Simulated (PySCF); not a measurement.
# C5H10FSSi (doublet): what the fields show

The calculation's input:

```
{"job": {"kind": "epr", "basis": "pcH-1"}, "charge": 0, "multiplicity": 2}
F      0.910932    -0.180503     2.126050
C      0.800740     0.754796     1.108461
Si    -1.022232     1.375241     1.015149
C     -1.952847    -0.097170     0.256503
C     -1.167698    -0.627909    -0.946203
C      0.251463    -1.053449    -0.576945
C      1.157809     0.119647    -0.223156
S      2.903177    -0.509355    -0.253785
H      1.515967     1.548053     1.359922
H     -1.049380     2.586793     0.185578
H     -2.066260    -0.901461     0.986269
H     -2.957121     0.188876    -0.057688
H     -1.689755    -1.493691    -1.362727
H     -1.124701     0.136035    -1.727777
H      0.695620    -1.586656    -1.421288
H      0.226157    -1.740588     0.272209
H      1.102402     0.892406    -0.996660
H      3.456969     0.595254     0.244432
```

Run with:

```sh
OMP_NUM_THREADS=1 python probes_run.py task.json out
```

Geometry: GFN2-xTB.

Level of theory: PySCF 2.14.0, density-fitted response routines, UKS B3LYP, pcH-1 on C F H S Si, non-relativistic, mean-field spin-orbit, GIAO.

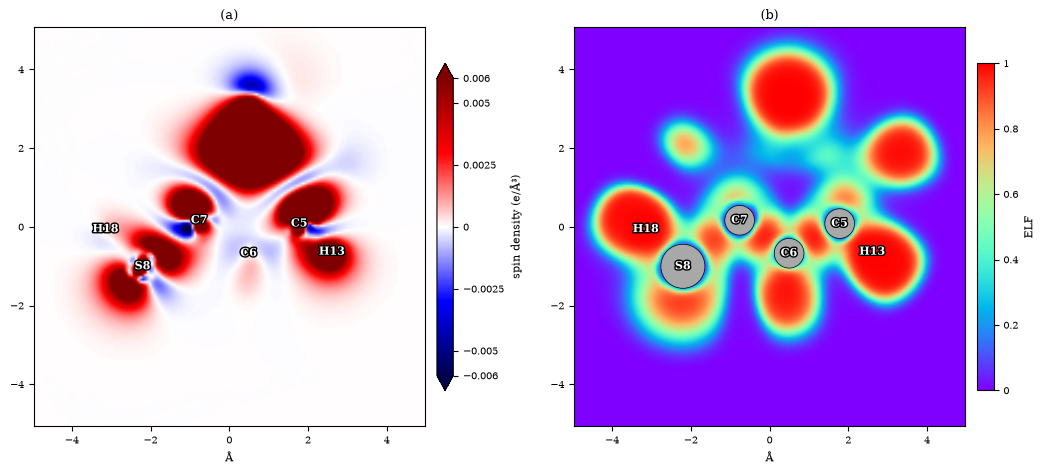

Figure 1. (a) spin density; (b) ELF on the plane of atoms C7, S8 and H18. Grey discs cover the atomic cores in the ELF map.

**Read the bonding off the picture.**

The plane passes through C, S and H nuclei. C–C (1.53 Å): the ELF peaks at about 0.95 between the atoms: a shared electron pair. C–S (1.86 Å): the ELF peaks at about 0.90 between the atoms, as expected for a covalent bond. C–H (1.09 Å): the ELF climbs to about 1 towards the hydrogen, as it does in any bond to H (an ordinary covalent bond to hydrogen). S–H (1.33 Å): the ELF climbs to about 1 towards the hydrogen. The ELF also peaks beside S8, away from the bonds: non-bonding electrons, paired or unpaired. The unpaired spin (1 electron) lies mostly on Si3 (about 0.8), in electrons by Hirshfeld's partition.

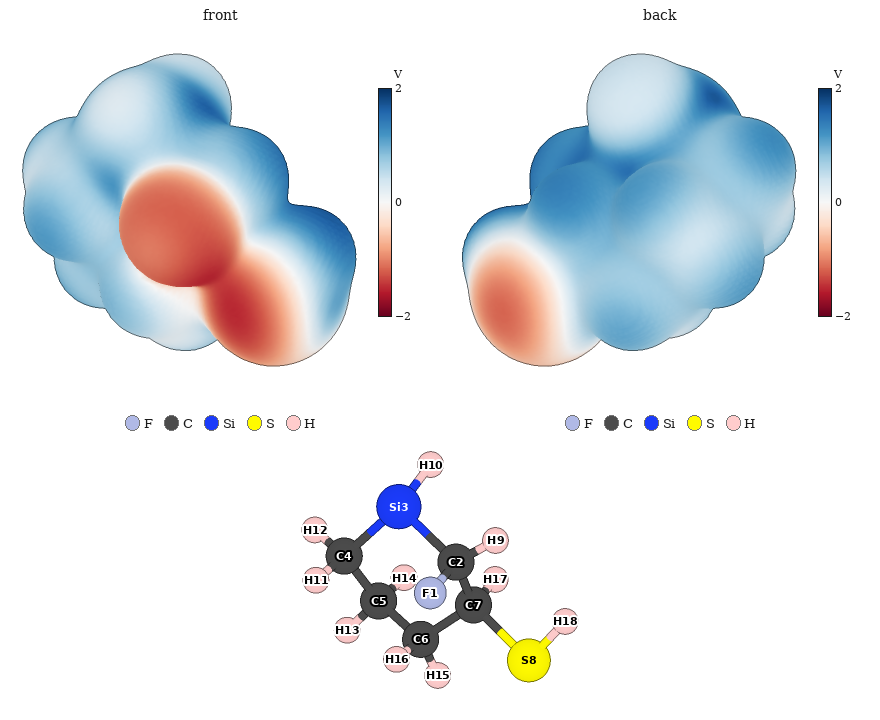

Figure 2. The molecular electrostatic potential painted on the density surface at 0.004 e/bohr³, seen from the front and from behind; the colour scale runs from red (negative) to blue (positive). The bare structure is drawn below in the same view.

**Where is the surface potential most negative and most positive?**

The most negative region (about −1.5 V) lies over F1 and S8, the most positive (about +1.6 V) over Si3 and H18.

The PySCF run behind this (18 atoms in its input) took 3.4 min of wall time on one thread of Arm Neoverse N1, with a peak memory of 1.2 GiB. The host was shared, so the time is rough.
